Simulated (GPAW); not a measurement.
# Quasiparticle gap of YN (honeycomb monolayer) in GPAW

Aim: the G0W0 gap of YN (honeycomb monolayer) on LDA, step by step.

Program: GPAW 26.7.0. Level of theory: LDA and many-body steps on it, plane waves. Results are calculated unless marked as measured.

**1. The structure**

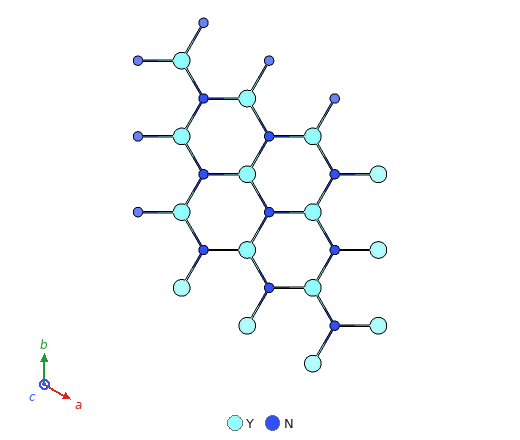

The cell as given, from above (yttrium teal, nitrogen blue). 3×3×1 cells are drawn. Some periodic images of atoms are drawn too.

The cell holds 2 atoms: 1 Y and 1 N. Its edges and angles: a = 3.987 Å, b = 3.987 Å, c = 11.400 Å, α = 90.0°, β = 90.0°, γ = 120.0°. Vacuum lies along c.

The start is a generated structure, not a measured one.

**2. Relaxation**

This step: GPAW 26.7.0; DFT, LDA, plane waves, PAW.

A relaxation at this level of theory: leftover forces would pass straight into the levels.

Contents of run.py:

```python
import json
import numpy as np
from gpaw.mpi import world
from ase import Atoms
from ase.constraints import FixSymmetry
from ase.filters import FrechetCellFilter
from ase.optimize import BFGS
from gpaw import GPAW, PW, FermiDirac

atoms = Atoms(['Y', 'N'],
    cell=[[3.9865393728, 0.0000000000, 0.0000000000],
      [-1.9932696864, 3.4524443700, 0.0000000000],
      [0.0000000000, 0.0000000000, 11.4000000000]],
    scaled_positions=[[0.3333333333, 0.6666666667, 0.4824561404],
      [0.6666666667, 0.3333333333, 0.5175438596]],
    pbc=(True, True, False))
atoms.set_constraint(FixSymmetry(atoms))
atoms.calc = GPAW(mode=PW(700),
    xc='LDA',
    kpts={'size': (9, 9, 1), 'gamma': True},
    occupations=FermiDirac(0.02),
    convergence={'density': 1e-5},
    txt='relax.txt')
steps = []
opt = BFGS(FrechetCellFilter(atoms, mask=[1, 1, 0, 0, 0, 1]), logfile='bfgs.log')
opt.attach(lambda: steps.append([atoms.get_potential_energy(), atoms.cell[:], atoms.positions.copy(), atoms.get_forces()]))
converged = opt.run(fmax=0.03, steps=50)
res = {'converged': bool(converged), 'steps': steps, 'cell': atoms.cell[:], 'frac': atoms.get_scaled_positions()}

if world.rank == 0:
    with open('result.json', 'w') as f:
        json.dump(res, f, default=lambda x: x.tolist())
```

On the command line:

```
mpirun -n 8 gpaw python run.py
```

The program printed:

```text
Step     Time          Energy          fmax
BFGS:    0       -15.143915        3.555885
BFGS:    1       -15.508383        2.565269
BFGS:    2       -15.771786        1.280807
[...]
BFGS:    7       -15.874742        0.043633
BFGS:    8       -15.874321        0.008950
```

Wall time 35 s (8 MPI ranks of Arm Neoverse V1, shared host); peak memory 1.8 GiB.

Relaxation path:

| step | energy less that of the first step (eV) | largest force (eV/Å) |
| --- | --- | --- |
| 1 | 0.0000 | 1.6328 |
| 2 | -0.3645 | 1.2686 |
| 3 | -0.6279 | 0.0430 |
| 4 | -0.6854 | 0.3766 |
| 5 | -0.6892 | 0.3247 |
| 6 | -0.7055 | 0.1657 |
| 7 | -0.7235 | 0.0673 |
| 8 | -0.7308 | 0.0165 |
| 9 | -0.7304 | 0.0024 |

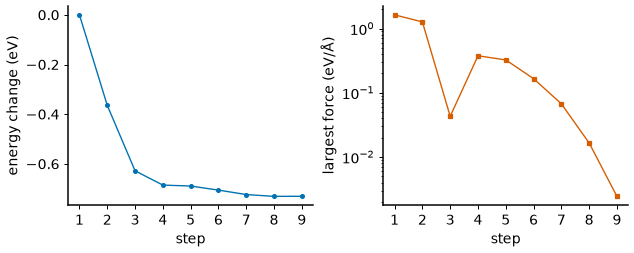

Energy and largest force along the relaxation.

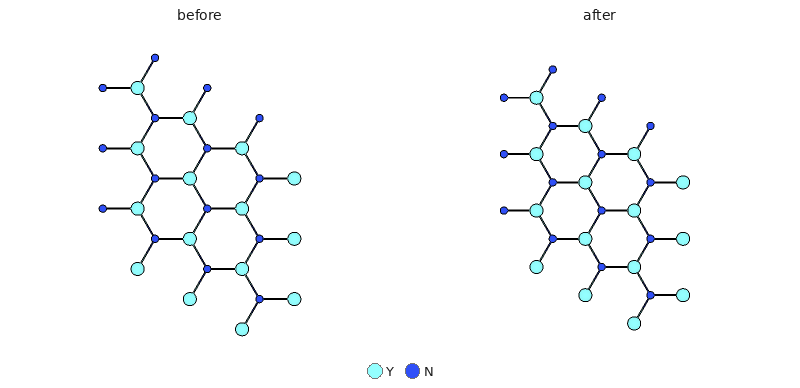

Before and after, at one scale.

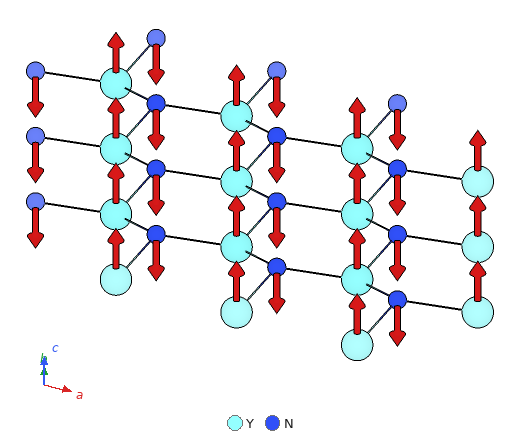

Displacements in the relaxation, exaggerated; the longest in the cell stands for 0.20 Å. 3×3×1 cells are drawn. Some periodic images of atoms are drawn too.

The atoms that moved most (Å):

| atom | dx | dy | dz | length |
| --- | --- | --- | --- | --- |
| Y1 | 0.000 | 0.000 | 0.199 | 0.199 |
| N2 | 0.000 | 0.000 | -0.199 | 0.199 |

Final coordinates:

```cif
data_structure
_symmetry_space_group_name_H-M 'P 1'
_symmetry_Int_Tables_number 1
_cell_length_a 3.7289
_cell_length_b 3.7289
_cell_length_c 11.4000
_cell_angle_alpha 90.000
_cell_angle_beta 90.000
_cell_angle_gamma 120.000
_cell_volume 137.28
loop_
_atom_site_label
_atom_site_type_symbol
_atom_site_fract_x
_atom_site_fract_y
_atom_site_fract_z
_atom_site_occupancy
Y1 Y 0.33333 0.66667 0.49993 1
N2 N 0.66667 0.33333 0.50010 1
```

**3. Ground state**

The ground-state density comes first.

Contents of run.py:

```python
import json
import numpy as np
from gpaw.mpi import world
from ase import Atoms
from gpaw import GPAW, PW, FermiDirac

atoms = Atoms(['Y', 'N'],
    cell=[[3.7289425649, 0.0000000000, 0.0000000000],
      [-1.8644712824, 3.2293589904, 0.0000000000],
      [0.0000000000, 0.0000000000, 11.4000000000]],
    scaled_positions=[[0.3333333333, 0.6666666667, 0.4999305518],
      [0.6666666667, 0.3333333333, 0.5000985722]],
    pbc=(True, True, False))
calc = GPAW(mode=PW(600),
    xc='LDA',
    kpts={'size': (9, 9, 1), 'gamma': True},
    occupations=FermiDirac(0.001),
    nbands=-7,
    convergence={'density': 1e-6, 'bands': -3},
    maxiter=100,
    txt='gs.txt')
atoms.calc = calc
res = {'energy': atoms.get_potential_energy()}
kpts = calc.get_ibz_k_points()
res['kpts'] = kpts
res['eigenvalues'] = [calc.get_eigenvalues(kpt=k) for k in range(len(kpts))]
res['n_electrons'] = calc.get_number_of_electrons()
calc.write('gs.gpw')

if world.rank == 0:
    with open('result.json', 'w') as f:
        json.dump(res, f, default=lambda x: x.tolist())
```

On the command line:

```
mpirun -n 8 gpaw python run.py
```

The program printed:

```text
__  _  _
 | _ |_)|_||  |
 |__||  | ||/\| - 26.7.0

Input parameters:
  mode=PW(ecut=600.0),
  convergence={'density': 1e-06, 'bands': -3},
  kpts=MonkhorstPack(size=(9, 9, 1), gamma=True),
  maxiter=100,
  nbands=-7,
  occupations=Occupations(name='fermi-dirac', width=0.001, fixmagmom=False),
  xc=XC(name='LDA')
  [... matrices ...]
Diagonalizing LCAO Hamiltonian
Converting LCAO to pw mode

        Y  N

Atoms  # Å, Bohr magnetons
|   | symbol |         x |        y |        z |    initial magnetic moments |
| 0 |      Y | -0.000000 | 2.152906 | 5.699208 | ( 0.0000,  0.0000,  0.0000) |
| 1 |      N |  1.864471 | 1.076453 | 5.701124 | ( 0.0000,  0.0000,  0.0000) |

Unit cell  # Å
| periodic |         x |        y |         z |   lengths |     angles |
|      yes |  3.728943 | 0.000000 |  0.000000 |  3.728943 |  90.000000 |
|      yes | -1.864471 | 3.229359 |  0.000000 |  3.728943 |  90.000000 |
|       no |  0.000000 | 0.000000 | 11.400000 | 11.400000 | 120.000000 |

Number of symmetries: 6
Symmetry operations  # r_c * U_cc + t_c -> r_c
|   | kind |            matrix            |
| 0 |  σ   |  1, 1, 0,  0,-1, 0,  0, 0, 1 |
| 1 |  E   |  1, 0, 0,  0, 1, 0,  0, 0, 1 |
| 2 |  C3  |  0, 1, 0, -1,-1, 0,  0, 0, 1 |
| 3 |  σ   |  0,-1, 0, -1, 0, 0,  0, 0, 1 |
| 4 |  σ   | -1, 0, 0,  1, 1, 0,  0, 0, 1 |
| 5 |  C3  | -1,-1, 0,  1, 0, 0,  0, 0, 1 |

BZ-sampling:
  Number of BZ points: 81
  Number of IBZ points: 12

  Monkhorst-Pack size: [9, 9, 1]
  Monkhorst-Pack shift: [0, 0, 0]

K-points  # in reciprocal-cell coordinates
|     |                                coordinates |     weight |
|   0 | (  0.00000000,   0.00000000,   0.00000000) | 0.01234568 |
|   1 | (  0.11111111,   0.00000000,   0.00000000) | 0.07407407 |
|   2 | (  0.22222222,  -0.11111111,   0.00000000) | 0.07407407 |
|   3 | (  0.22222222,   0.00000000,   0.00000000) | 0.07407407 |
|   4 | (  0.33333333,  -0.11111111,   0.00000000) | 0.14814815 |
|   5 | (  0.33333333,   0.00000000,   0.00000000) | 0.07407407 |
|   6 | (  0.33333333,   0.33333333,   0.00000000) | 0.02469136 |
|   7 | (  0.44444444,  -0.22222222,   0.00000000) | 0.07407407 |
|   8 | (  0.44444444,  -0.11111111,   0.00000000) | 0.14814815 |
|   9 | (  0.44444444,   0.00000000,   0.00000000) | 0.07407407 |
| ... |                                            |            |
|  11 | (  0.44444444,   0.44444444,   0.00000000) | 0.07407407 |

Plane wave coefficients: 4611
Cutoff: 600.0 eV

Spin-components: 1 (collinear spins)
Bands:           15
Projectors:      11
Spin-degeneracy: 2
Datatype:        complex128

  Storage: CPU
  Wave functions: 13_245_120 bytes (1_655_640 per core)
  Projectors: 19_426_176 bytes (2_428_272 per core)
  [... matrices ...]
Parallelization:
  kpt:    4
  domain: 2
  band:   1

Density:
  Valence electrons: 16.0
  Components: 1
  Grid points: [24 24 70]
  Charge: 0.0  # |e|

Potential:
  Grid points: [24 24 70]

species:
  Y:
    name:    Yttrium
    Z:       39.0
    valence: 11
    core:    28
    charge:  0.0  # [|e|]
    compensation charges:
      type: gauss
      rc: 0.40  # [Å]
      lmax: 2
    cutoffs:
      filter: 2.39  # [Å]
      core: 1.70  # [Å]
    projectors
    | kind |    occ | energy [eV] | rcut [Å] |
    |   4s |  2.000 |     -47.976 |    1.328 |
    |   5s |  2.000 |      -4.228 |    1.328 |
    |   4p |  6.000 |     -27.951 |    1.318 |
    |   5p |  0.000 |      -1.496 |    1.318 |
    |   4d |  1.000 |      -2.645 |    1.286 |
    |    d |        |      24.567 |    1.286 |

    Using partial waves for Y as LCAO basis

  N:
    name:    Nitrogen
    Z:       7.0
    valence: 5
    core:    2
    charge:  0.0  # [|e|]
    compensation charges:
      type: gauss
      rc: 0.18  # [Å]
      lmax: 2
    cutoffs:
      filter: 1.11  # [Å]
      core: 0.96  # [Å]
    projectors
    | kind |    occ | energy [eV] | rcut [Å] |
    |   2s |  2.000 |     -18.420 |    0.603 |
    |   2p |  3.000 |      -7.237 |    0.529 |
    |    s |        |       8.791 |    0.603 |
    |    p |        |      19.974 |    0.529 |
    |    d |        |       0.000 |    0.577 |

    Using partial waves for N as LCAO basis

Reference energy: -93458.760867  # eV

eigensolver:
  PPCG
  Converge bands: -3
  niter=2

density mixing:
  MSR1-Mixer
  Pratt-step length: 0.05
  Maximum mixing coefficient: 0.75
  Old densities: 10
  SVD Regularization: 0.005
  Good broyden scale: 1.0
  Trust region scale: 1.0
  Backstep threshold: 4.0
  History deletion threshold: 6.0
  Fourier metric: weight=20.0, sigma=0.015

occupation numbers:
  Fermi-Dirac:
    width: 0.0010  # eV

poisson solver:
  ecut: 4800.0  # eV

xc functional:
  name: None

Initialization done in: 0.915 s

convergence criteria:
- Maximum integral of absolute [dens]ity change: 1e-06 electrons / valence electron
- Maximum [total energy] change in last 3 cyles: 0.0005 eV / valence electron
- Maximum integral of absolute [eigenst]ate change: 4e-08 eV^2 / valence electron
maximum number of iterations: 100

SCF iterations
|iter     |     time |      energy | eigst |  dens |
|iter:   1|  |  -20.777734 | +0.43 |       |
|iter:   2|  |  -19.314492 | -0.97 | -0.68 |
|iter:   3|  |  -15.929382 | +0.14 | -0.74 |
|iter:   4|  |  -15.779693 | -0.70 | -1.22 |
|iter:   5|  |  -15.739818 | -1.24 | -1.49 |
|iter:   6|  |  -15.737209 | -2.40 | -2.18 |
|iter:   7|  |  -15.737466c| -3.39 | -2.52 |
|iter:   8|  |  -15.737439c| -4.53 | -3.15 |
|iter:   9|  |  -15.737439c| -5.47 | -3.92 |
|iter:  10|  |  -15.737439c| -6.47 | -4.32 |
|iter:  11|  |  -15.737439c| -7.20 | -4.73 |
|iter:  12|  |  -15.737439c| -7.77c| -5.57 |
|iter:  13|  |  -15.737439c| -8.26c| -6.21c|

Converged in 13 steps
SCF loop duration: 3.482 s (0.268 s/step)
Energy contributions relative to reference atoms: (reference = -93458.760867)
  [... matrices ...]
Energy contributions:
  Kinetic:          13.933257
  Coulomb:         -12.950170
  Zero:             -0.320730
  External:          0.000000
  Xc:              -16.399795
  Entropy:          -0.000000
  Spinorbit:         0.000000
  ----------------------------
  Free energy:     -15.737439
  Extrapolated:    -15.737439

dipole moment: (-3.428769, 1.979602, -0.001396)  # |e|*Ang

Fermi level: -0.429
Eigenvalues  # (at kpt = [0.000, 0.000, 0.000])
| band index |      eig [eV] | occ [0-2] |
|          0 |       -41.691 |     2.000 |
|          1 |       -22.186 |     2.000 |
|          2 |       -21.570 |     2.000 |
|          3 |       -21.570 |     2.000 |
|          4 |       -12.644 |     2.000 |
|          5 |        -2.946 |     2.000 |
|          6 |        -2.946 |     2.000 |
|          7 |        -1.968 |     2.000 |
|          8 |        -0.258 |     0.000 |
|          9 |         2.101 |     0.000 |
|         10 |         2.634 |     0.000 |
|         11 |         4.037 |     0.000 |
|         12 |         4.103 |     0.000 |
|         13 |         4.103 |     0.000 |
|         14 |         5.863 |     0.000 |

Gap: 0.593 eV
Transition (v -> c):
  (s=0, k=6, n=7, [0.33, 0.33, 0.00]) -> (s=0, k=0, n=8, [0.00, 0.00, 0.00])
Direct/indirect transitions are different
Direct gap: 1.710 eV
Transition at: (s=0, k=0, n=7, [0.00, 0.00, 0.00])
vacuum-level: 2.481  # V
# Writing to gs.gpw (mode='')
  [... matrices ...]
```

Run time: 6.3 s. Hardware: 8 MPI ranks; peak memory 1.4 GiB; 50 s of CPU time.

This step gave:

```
total energy               : -15.74 eV
gap                        : 0.5926 eV
k of the valence top       : 0.3333, 0.3333, 0
k of the conduction bottom : 0, 0, 0
least direct gap           : 1.710 eV
```

The gap is indirect, with the least direct gap 1.12 eV higher.

**4. Empty states on the mesh, 9×9×1 mesh, 233 bands**

The sums over transitions need many empty states on a uniform mesh; this step solves for them.

Contents of run.py:

```python
import json
import numpy as np
from gpaw.mpi import world
from gpaw import GPAW

calc = GPAW('gs.gpw').fixed_density(kpts={'size': (9, 9, 1), 'gamma': True},
    nbands=271,
    convergence={'bands': 233},
    txt='nscf.txt')
calc.write('full.gpw', mode='all')
res = {}
kpts = calc.get_ibz_k_points()
res['kpts'] = kpts
res['eigenvalues'] = [calc.get_eigenvalues(kpt=k) for k in range(len(kpts))]
res['n_electrons'] = calc.get_number_of_electrons()

if world.rank == 0:
    with open('result.json', 'w') as f:
        json.dump(res, f, default=lambda x: x.tolist())
```

On the command line:

```
mpirun -n 8 gpaw python run.py
```

The program printed:

```text
Diagonalizing LCAO Hamiltonian
Converting LCAO to pw mode
convergence criteria:
- Maximum integral of absolute [eigenst]ate change: 4e-08 eV^2 / valence electron
maximum number of iterations: 100

SCF iterations
|iter     |     time |      energy | eigst |  dens |
|iter:   1|  |             | +4.80 |       |
|iter:   2|  |             | +3.60 |       |
|iter:   3|  |             | +2.49 |       |
[...]
|iter:  15|  |             | -6.98 |       |
|iter:  16|  |             | -7.29 |       |
|iter:  17|  |             | -7.64c|       |
SCF steps: 17
  __  _  _
 | _ |_)|_||  |
 |__||  | ||/\| - 26.7.0

Input parameters:
  mode=PW(ecut=600.0),
  convergence={'bands': 233},
  gpts=array([24, 24, 70]),
  kpts=MonkhorstPack(size=(9, 9, 1), gamma=True),
  maxiter=100,
  nbands=271,
  occupations=Occupations(name='fermi-dirac', width=0.001, fixmagmom=False),
  parallel={},
  xc=XC(name='LDA')
# Writing to full.gpw (mode='all')
  [... matrices ...]

timing:  # [seconds]
  Total: 0.158  # ━━━━━━━━━━━━━━━━━━━━━━━━━━━━━━━━━━━━━━━━━━━━━━━━━━━━━━━━━━━
```

The job ended after 1.9 min (8 MPI ranks; peak memory 1.9 GiB; 14 min of CPU time).

This step gave:

```
gap                                                           : 0.5926 eV
k of the valence top                                          : 0.3333, 0.3333, 0
k of the conduction bottom                                    : 0, 0, 0
least direct gap                                              : 1.710 eV
k points computed                                             : 12
lowest point of the top converged band, above the valence top : 77.6435 eV
```

On this mesh the gap is 0.593 eV.

(Part 1 of 2 ends here.)

[Paths, hosts, dates, memory and timing lines, banners, echoed tables and standing remarks are left out of the program output.]

[Logs are printed without paths, hosts, clocks, repeated set-up lines and the standing remarks that a program may print on its own settings, such as how far it seeks lower states.]

[Runs of the session that timed out or met a known fault of the program may be left out.]

[Hosts, paths, dates, database ids (printed as entryN), source tags and the programs' standing remarks are cut or masked in the printed files.]
